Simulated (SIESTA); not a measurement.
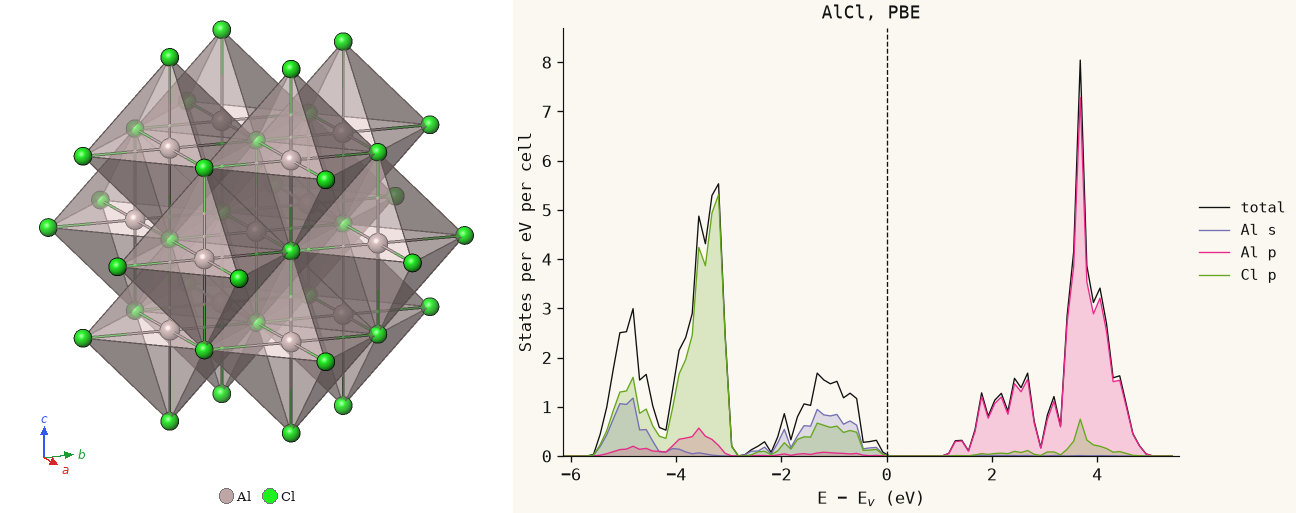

Density of states of rocksalt AlCl, space group Fm-3m, 2 atoms in the primitive cell, relaxed by the run before (cubic a = 6.257 Å), beside the structure. Method: PBE, PseudoDojo 0.4 standard (PBE files), no spin polarisation, no spin-orbit coupling, 6×6×6 k mesh in the self-consistent step, Fermi-Dirac smearing of 0.05 eV (SIESTA 5.4.2). Energies are counted from the top of the valence band. The partial curves are projected on the basis orbitals (Mulliken partition).

There is a gap; over the k points computed it is 1.11 eV. By projected weight, the top eV of the valence band is Al s (55 %) and Cl p (41 %); the bottom eV of the conduction band is Al p almost alone. The tallest peak in the window is at 3.7 eV; by projected weight it is Al p almost alone.

The density of states was taken on a 9×9×9 mesh with a broadening of 0.1 eV. The basis has no polarisation orbitals. The basis of atomic orbitals isn't converged, which shifts gaps and empty levels. LDA, GGA and most meta-GGA functionals understate gaps. The cell was built by a generator and needn't be a form met in nature.

Timing: the SIESTA run behind this (2 atoms in its input) took 16 s of wall time on one thread of Arm Neoverse V1. Launch command: `siesta AlCl.fdf > AlCl.out 2>&1`. The host was shared with other jobs.
